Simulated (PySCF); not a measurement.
## Electronic structure of C₃H₄F₃O (doublet) in real space

The calculation's input:

```
{"job": {"kind": "epr", "basis": "pcH-1"}, "charge": 0, "multiplicity": 2}
C      1.925326     0.315767     0.241059
C      0.629634    -0.347713     0.070044
O     -0.407744     0.651809     0.013994
C     -1.626172     0.198370    -0.172885
F     -1.790053    -0.459438    -1.340080
F     -2.036420    -0.675489     0.770077
F     -2.489086     1.204084    -0.170571
H      1.981370     1.382917     0.224924
H      2.804943    -0.281934     0.358568
H      0.598856    -0.945638    -0.859513
H      0.414769    -1.040065     0.902793
```

Run with:

```sh
OMP_NUM_THREADS=1 python probes_run.py task.json out
```

Geometry: GFN2-xTB.

Theory: UKS B3LYP, pcH-1 on C F H O, non-relativistic, mean-field spin-orbit, GIAO (PySCF).

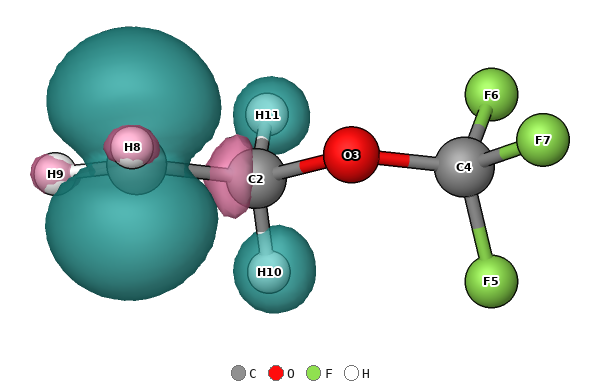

Figure 1. Isosurfaces of the spin density (α minus β) at +0.03 (teal) and −0.03 e/Å³ (pink), seen from one side.

Q: Which atoms carry the spin?

A: The unpaired spin (1 electron) lies mostly on C1 (about 0.8), in electrons by Hirshfeld's partition.

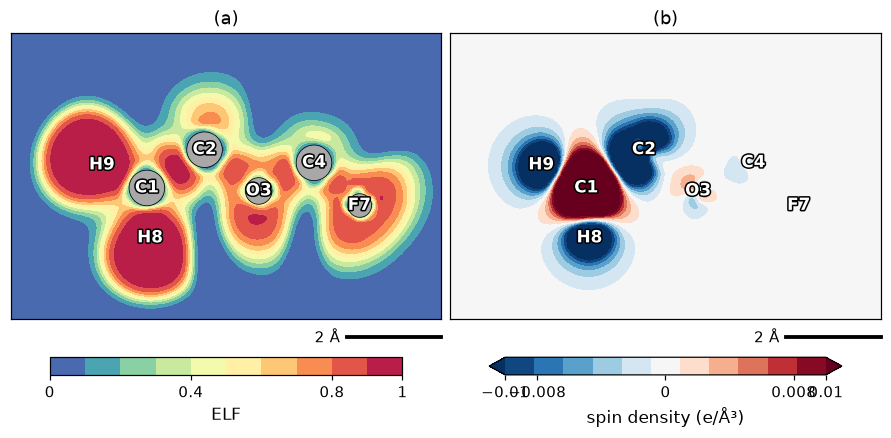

Figure 2. (a) ELF; (b) spin density (α minus β) on the plane of atoms O3, C4 and F7. Grey discs cover the atomic cores in the ELF map.

Q: Describe what can be read from this map.

A:
- The plane passes through C, O, F and H nuclei.
- C–O (1.31 Å): the ELF peaks at about 0.90 between the atoms: a shared but strongly polarised pair.
- C–F (1.33 Å): the ELF peaks at about 0.85 between the atoms (a shared but strongly polarised pair).
- C–C (1.47 Å): the ELF peaks at about 0.95 between the atoms; a covalent bond.
- C–H (1.07 Å): the ELF climbs to about 1 towards the hydrogen, as it does in any bond to H: an ordinary covalent bond to hydrogen.
- C–O (1.44 Å): the ELF peaks at about 0.90 between the atoms, as expected for a shared but strongly polarised pair.
- The ELF also peaks beside F7 and O3, away from the bonds: non-bonding electrons, paired or unpaired.

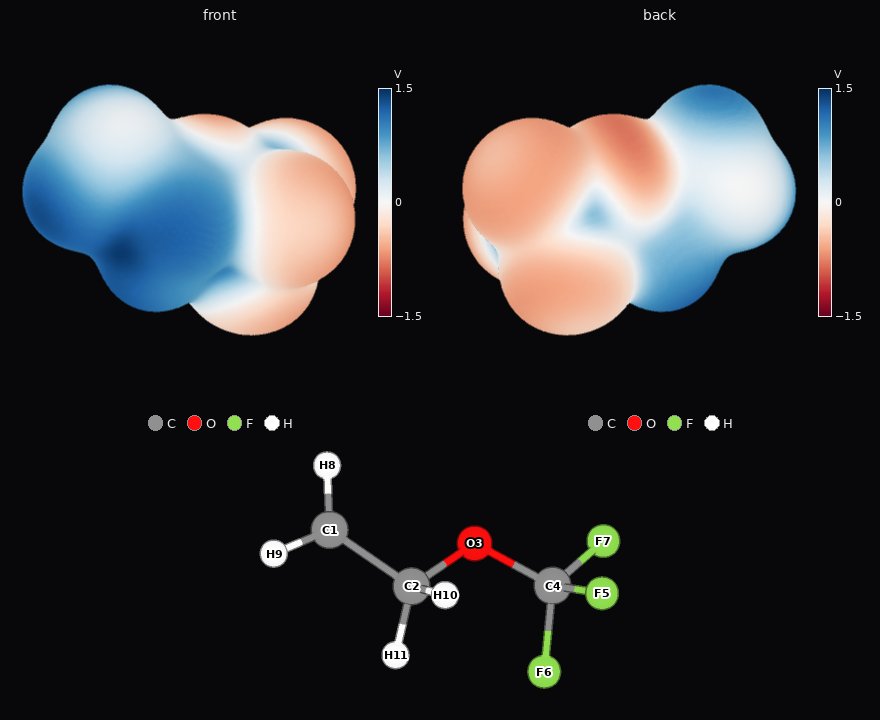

Figure 3. The electrostatic potential painted on the density surface at 0.002 e/bohr³, seen from the front and from behind; the colour scale runs from red (negative) to blue (positive). The bare structure is drawn below in the same view.

Q: Describe the electrostatic potential map.

A: The most negative region (about −0.8 V) lies over O3, the most positive (about +1.4 V) over C2.

The PySCF run behind this (11 atoms in its input) took 37 s (wall time) on one thread of Arm Neoverse V2, with a peak memory of 0.75 GiB. The host was shared with other jobs, which can slow a run.
